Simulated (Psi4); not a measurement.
Single-point calculation of C₃H₈Si (charge −1)

The run: single-point calculation of C₃H₈Si, charge −1, multiplicity 2. Method and program: PBE/def2-SVPD, UKS (Psi4 1.11).

The geometry was optimised with PBE/def2-SVPD.

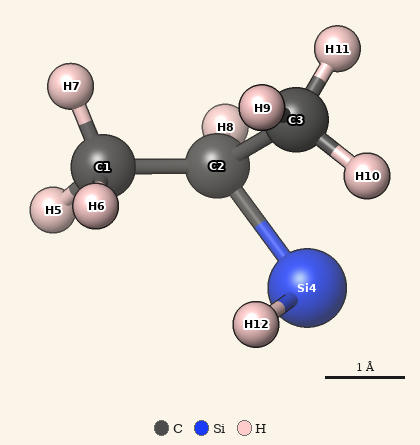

Figure 1. The structure as given in the input (ball-and-stick view, seen at a tilt; atoms are numbered from 1 in the order of the input).

## The input (c3h8si.dat)
```
memory 1.6 GB

molecule mol {
  -1 2
  C     -0.258799     0.922194    -1.085486
  C      0.108378    -0.423745    -0.470380
  C      0.795092    -0.356620     0.902898
  Si    -1.172207    -1.519019     0.484332
  H     -0.860275     0.789390    -2.005409
  H     -0.862164     1.526480    -0.379971
  H      0.640666     1.512397    -1.362981
  H      0.706134    -1.032857    -1.173850
  H      0.753372     0.651204     1.352326
  H      0.271911    -1.034971     1.698563
  H      1.821932    -0.764585     0.922454
  H     -1.893341    -0.280912     1.075436
  symmetry c1
}

set {
  basis     def2-SVPD
  reference uks
}

result, w = energy('pbe', return_wfn=True)
```

Machine: 1 thread of Intel Xeon (Granite Rapids), 64 GiB of memory available, shared host.

Run as:
```bash
psi4 -i c3h8si.dat -o c3h8si.out -n 1
```

## What the program printed
```
Psi4 1.11 release

   => Loading Basis Set <=

    Name: DEF2-SVPD
    Role: ORBITAL
    Keyword: BASIS

         ---------------------------------------------------------
                                   SCF
                              UKS Reference
                        1 Threads,   1525 MiB Core
         ---------------------------------------------------------

  ==> Geometry <==

    Molecular point group: c1
    Full point group: C1

    Geometry (in Angstrom), charge = -1, multiplicity = 2:

       Center              X                  Y                   Z               Mass
    ------------   -----------------  -----------------  -----------------  -----------------
         C            0.080958054282     1.469375534726    -1.166581246473    12.000000000000
         C            0.448135054282     0.123436534726    -0.551475246473    12.000000000000
         C            1.134849054282     0.190561534726     0.821802753527    12.000000000000
         SI          -0.832449945718    -0.971837465274     0.403236753527    27.976926534650
         H           -0.520517945718     1.336571534726    -2.086504246473     1.007825032230
         H           -0.522406945718     2.073661534726    -0.461066246473     1.007825032230
         H            0.980423054282     2.059578534726    -1.444076246473     1.007825032230
         H            1.045891054282    -0.485675465274    -1.254945246473     1.007825032230
         H            1.093129054282     1.198385534726     1.271230753527     1.007825032230
         H            0.611668054282    -0.487789465274     1.617467753527     1.007825032230
         H            2.161689054282    -0.217403465274     0.841358753527     1.007825032230
         H           -1.553583945718     0.266269534726     0.994340753527     1.007825032230

  Running in c1 symmetry.

  Rotational constants: A =      0.28937  B =      0.14795  C =      0.11257 [cm^-1]
  Rotational constants: A =   8675.18904  B =   4435.51874  C =   3374.62882 [MHz]
  Nuclear repulsion =  158.239506924720672

  Charge       = -1
  Multiplicity = 2
  Electrons    = 41
  Nalpha       = 21
  Nbeta        = 20

  ==> Algorithm <==

  SCF Algorithm Type is DF.
  DIIS enabled.
  MOM disabled.
  Fractional occupation disabled.
  Guess Type is SAD.
  Energy threshold   = 1.00e-06
  Density threshold  = 1.00e-06
  Integral threshold = 1.00e-12

  ==> Primary Basis <==

  Basis Set: DEF2-SVPD
    Blend: DEF2-SVPD
    Number of shells: 66
    Number of basis functions: 148
    Number of Cartesian functions: 156
    Spherical Harmonics?: true
    Max angular momentum: 2

  ==> DFT Potential <==

   => LibXC <=

    Version 7.1.2

   => Composite Functional: PBE <=

    PBE GGA Exchange-Correlation Functional

    Deriv               =              1
    GGA                 =           TRUE
    Meta                =          FALSE

    Exchange Hybrid     =          FALSE
    MP2 Hybrid          =          FALSE

   => Exchange Functionals <=

    1.0000     XC_GGA_X_PBE

   => Correlation Functionals <=

    1.0000     XC_GGA_C_PBE

   => LibXC Density Thresholds  <==

    XC_GGA_C_PBE:  1.00E-12
    XC_GGA_X_PBE:  1.00E-15

   => Molecular Quadrature <=

    Radial Scheme          =       TREUTLER
    Pruning Scheme         =           NONE
    Nuclear Scheme         =       TREUTLER

    Blocking Scheme        =         OCTREE
    BS radius alpha        =              1
    Pruning alpha          =              1
    Radial Points          =             75
    Spherical Points       =            302
    Total Points           =         257248
    Total Blocks           =           1959
    Max Points             =            256
    Max Functions          =            147
    Weights Tolerance      =       1.00E-15

   => Loading Basis Set <=

    Name: (DEF2-SVPD AUX)
    Role: JKFIT
    Keyword: DF_BASIS_SCF

  ==> Integral Setup <==

  DFHelper Memory: AOs need 0.087 GiB; user supplied 0.120 GiB.
  SCF_SUBTYPE=INCORE selected. In-core MEM_DF algorithm will be used.
  Using in-core AOs.

  ==> MemDFJK: Density-Fitted J/K Matrices <==

    J tasked:                   Yes
    K tasked:                    No
    wK tasked:                   No
    Memory [MiB]:               123
    Algorithm:                 Core
    Schwarz Cutoff:           1E-12
    Mask sparsity (%):       0.1461
    Fitting Condition:        1E-10

   => Auxiliary Basis Set <=

  Basis Set: (DEF2-SVPD AUX)
    Blend: DEF2-UNIVERSAL-JKFIT
    Number of shells: 161
    Number of basis functions: 497
    Number of Cartesian functions: 582
    Spherical Harmonics?: true
    Max angular momentum: 4

  Cached 100.0% of DFT collocation blocks in 0.997 [GiB].

  Minimum eigenvalue in the overlap matrix is 1.8643931440E-04.
  Reciprocal condition number of the overlap matrix is 1.6295863518E-05.
    Using symmetric orthogonalization.

  ==> Pre-Iterations <==

  SCF Guess: Superposition of Atomic Densities via on-the-fly atomic UHF (no occupation information).

   -------------------------
    Irrep   Nso     Nmo
   -------------------------
     A        148     148
   -------------------------
    Total     148     148
   -------------------------

  ==> Iterations <==

                           Total Energy        Delta E     RMS |[F,P]|

   @DF-UKS iter SAD:  -407.57663352023474   -4.07577e+02   0.00000e+00
   @DF-UKS iter   1:  -407.31986562147637    2.56768e-01   7.40917e-03 ADIIS/DIIS
   @DF-UKS iter   2:  -402.97796047904797    4.34191e+00   1.80453e-02 ADIIS/DIIS
   @DF-UKS iter   3:  -408.00429677284581   -5.02634e+00   2.05192e-03 ADIIS/DIIS
   @DF-UKS iter   4:  -408.00704576459083   -2.74899e-03   1.95556e-03 ADIIS/DIIS
   @DF-UKS iter   5:  -408.05502034983022   -4.79746e-02   2.20338e-04 ADIIS/DIIS
   @DF-UKS iter   6:  -408.05562481094756   -6.04461e-04   1.07549e-04 ADIIS/DIIS
   @DF-UKS iter   7:  -408.05578390654711   -1.59096e-04   3.76887e-05 DIIS
   @DF-UKS iter   8:  -408.05580168520504   -1.77787e-05   7.72129e-06 DIIS
   @DF-UKS iter   9:  -408.05580244107489   -7.55870e-07   2.78082e-06 DIIS
   @DF-UKS iter  10:  -408.05580257276068   -1.31686e-07   8.63066e-07 DIIS
  Energy and wave function converged.

  ==> Post-Iterations <==

   Electrons on quadrature grid:
      Nalpha   =   21.0001050485 ; deviation = 1.050e-04
      Nbeta    =   20.0000862230 ; deviation = 8.622e-05
      Ntotal   =   41.0001912716 ; deviation = 1.913e-04

   @Spin Contamination Metric:   3.785369499E-03
   @S^2 Expected:                7.500000000E-01
   @S^2 Observed:                7.537853695E-01
   @S   Expected:                5.000000000E-01
   @S   Observed:                5.000000000E-01

    Orbital Energies [Eh]
    ---------------------

    Alpha Occupied:

       1A    -65.172177     2A     -9.744153     3A     -9.740842
       4A     -9.721566     5A     -4.820108     6A     -3.238331
       7A     -3.234495     8A     -3.231761     9A     -0.545417
      10A     -0.463946    11A     -0.350545    12A     -0.273756
      13A     -0.246148    14A     -0.209271    15A     -0.196783
      16A     -0.156947    17A     -0.145746    18A     -0.139513
      19A     -0.053113    20A      0.006993    21A      0.099210

    Alpha Virtual:

      22A      0.134711    23A      0.162587    24A      0.166905
      25A      0.178352    26A      0.183623    27A      0.206299
      28A      0.218444    29A      0.224281    30A      0.239236
      31A      0.241568    32A      0.255735    33A      0.262854
      34A      0.275048    35A      0.277808    36A      0.284172
      37A      0.287925    38A      0.310041    39A      0.326016
      40A      0.342700    41A      0.355059    42A      0.367409
      43A      0.372819    44A      0.378487    45A      0.387331
      46A      0.392470    47A      0.409811    48A      0.422104
      49A      0.428721    50A      0.438033    51A      0.450973
      52A      0.452042    53A      0.455026    54A      0.469571
      55A      0.470667    56A      0.487966    57A      0.493030
      58A      0.507584    59A      0.512546    60A      0.517458
      61A      0.537815    62A      0.548879    63A      0.556651
      64A      0.559930    65A      0.573064    66A      0.582638
      67A      0.588206    68A      0.594428    69A      0.603318
      70A      0.606882    71A      0.619427    72A      0.633466
      73A      0.639502    74A      0.645061    75A      0.662285
      76A      0.672447    77A      0.678312    78A      0.692874
      79A      0.729566    80A      0.755139    81A      0.767136
      82A      0.801020    83A      0.848761    84A      0.866712
      85A      0.888535    86A      0.930670    87A      0.940461
      88A      0.947945    89A      0.959861    90A      0.980335
      91A      1.004870    92A      1.048332    93A      1.067499
      94A      1.070620    95A      1.086215    96A      1.096710
      97A      1.125508    98A      1.136635    99A      1.143407
     100A      1.208045   101A      1.214009   102A      1.253988
     103A      1.290111   104A      1.344426   105A      1.398035
     106A      1.412934   107A      1.436491   108A      1.493114
     109A      1.516067   110A      1.688848   111A      1.701693
     112A      1.755258   113A      1.765919   114A      1.776728
     115A      1.796957   116A      1.824107   117A      1.843765
     118A      1.932020   119A      1.941805   120A      1.951509
     121A      2.014422   122A      2.030449   123A      2.036363
     124A      2.047662   125A      2.062759   126A      2.142232
     127A      2.154065   128A      2.212302   129A      2.248011
     130A      2.255520   131A      2.308647   132A      2.357191
     133A      2.384409   134A      2.414438   135A      2.450386
     136A      2.559163   137A      2.570724   138A      2.661238
     139A      2.711103   140A      2.722971   141A      2.732758
     142A      2.893643   143A      3.009924   144A      3.115429
     145A      3.149396   146A      3.159216   147A      3.171937
     148A      3.244628

    Beta Occupied:

       1A    -65.170651     2A     -9.744084     3A     -9.738590
       4A     -9.721370     5A     -4.818272     6A     -3.234261
       7A     -3.232781     8A     -3.230561     9A     -0.543558
      10A     -0.461781    11A     -0.348655    12A     -0.268076
      13A     -0.243640    14A     -0.208283    15A     -0.195125
      16A     -0.154349    17A     -0.142184    18A     -0.133977
      19A     -0.049030    20A      0.017139

    Beta Virtual:

      21A      0.130968    22A      0.138676    23A      0.166987
      24A      0.174225    25A      0.185420    26A      0.192874
      27A      0.211340    28A      0.223949    29A      0.228746
      30A      0.244710    31A      0.250470    32A      0.263448
      33A      0.268423    34A      0.278128    35A      0.281760
      36A      0.290197    37A      0.303851    38A      0.315604
      39A      0.335485    40A      0.347299    41A      0.359930
      42A      0.372872    43A      0.377765    44A      0.382571
      45A      0.395620    46A      0.400310    47A      0.415445
      48A      0.429405    49A      0.432191    50A      0.443424
      51A      0.454151    52A      0.457079    53A      0.462080
      54A      0.471994    55A      0.477940    56A      0.493221
      57A      0.497064    58A      0.512641    59A      0.517346
      60A      0.526514    61A      0.542000    62A      0.555168
      63A      0.561898    64A      0.566162    65A      0.577570
      66A      0.587685    67A      0.590829    68A      0.599492
      69A      0.607715    70A      0.615667    71A      0.623195
      72A      0.639605    73A      0.644160    74A      0.649997
      75A      0.665691    76A      0.679381    77A      0.685117
      78A      0.701220    79A      0.734034    80A      0.759542
      81A      0.773415    82A      0.819110    83A      0.860623
      84A      0.875478    85A      0.899720    86A      0.941612
      87A      0.947137    88A      0.960539    89A      0.966174
      90A      0.985186    91A      1.013201    92A      1.052118
      93A      1.071279    94A      1.075692    95A      1.092393
      96A      1.101409    97A      1.130885    98A      1.140996
      99A      1.145805   100A      1.211793   101A      1.216705
     102A      1.258288   103A      1.291924   104A      1.346002
     105A      1.401280   106A      1.417551   107A      1.442002
     108A      1.495121   109A      1.518924   110A      1.689883
     111A      1.702674   112A      1.757877   113A      1.766519
     114A      1.778131   115A      1.798896   116A      1.825509
     117A      1.846750   118A      1.934703   119A      1.943795
     120A      1.953156   121A      2.015026   122A      2.030887
     123A      2.037224   124A      2.050316   125A      2.065859
     126A      2.143800   127A      2.155460   128A      2.214062
     129A      2.249864   130A      2.257485   131A      2.310929
     132A      2.358566   133A      2.385667   134A      2.415768
     135A      2.451718   136A      2.561161   137A      2.572450
     138A      2.662545   139A      2.713537   140A      2.724221
     141A      2.735144   142A      2.895743   143A      3.011767
     144A      3.117188   145A      3.150330   146A      3.161082
     147A      3.175730   148A      3.246285

    Final Occupation by Irrep:
              A
    DOCC [    20 ]
    SOCC [     1 ]
    NA   [    21 ]
    NB   [    20 ]

  @DF-UKS Final Energy:  -408.05580257276068

   => Energetics <=

    Nuclear Repulsion Energy =            158.2395069247206720
    One-Electron Energy =                -880.9867755929244595
    Two-Electron Energy =                 354.6032935307878802
    DFT Exchange-Correlation Energy =     -39.9118274353447973
    Empirical Dispersion Energy =           0.0000000000000000
    VV10 Nonlocal Energy =                  0.0000000000000000
    Total Energy =                       -408.0558025727606832

  UHF NO Occupations:
  HONO-2 :   19  A 1.9997556
  HONO-1 :   20  A 1.9985831
  HONO-0 :   21  A 1.0000000
  LUNO+0 :   22  A 0.0014169
  LUNO+1 :   23  A 0.0002444
  LUNO+2 :   24  A 0.0001256
  LUNO+3 :   25  A 0.0000687

Computation Completed

Properties will be evaluated at   0.000000,   0.000000,   0.000000 [a0]

Properties computed using the SCF density matrix

 Multipole Moments:

 ------------------------------------------------------------------------------------
     Multipole            Electronic (a.u.)      Nuclear  (a.u.)        Total (a.u.)
 ------------------------------------------------------------------------------------

 L = 1.  Multiply by 2.5417464519 to convert [e a0] to [Debye]
 Dipole X            :         -1.6957985            3.0720242            1.3762257
 Dipole Y            :         -4.0233847            5.3632608            1.3398761
 Dipole Z            :         -0.0480876           -0.4807498           -0.5288374
 Magnitude           :                                                    1.9922184

 ------------------------------------------------------------------------------------

	total time  =         25 seconds =       0.42 minutes

    Psi4 run time: 0:00:24.95
```

## Key numbers

```csv
quantity,value
outcome,converged
total energy,−408.055803 hartree
basis functions,148
⟨S²⟩,0.754
wall time,26 s
peak memory,1.3 GiB
```

## Notes

Further notes kept with the run: unbound anion.
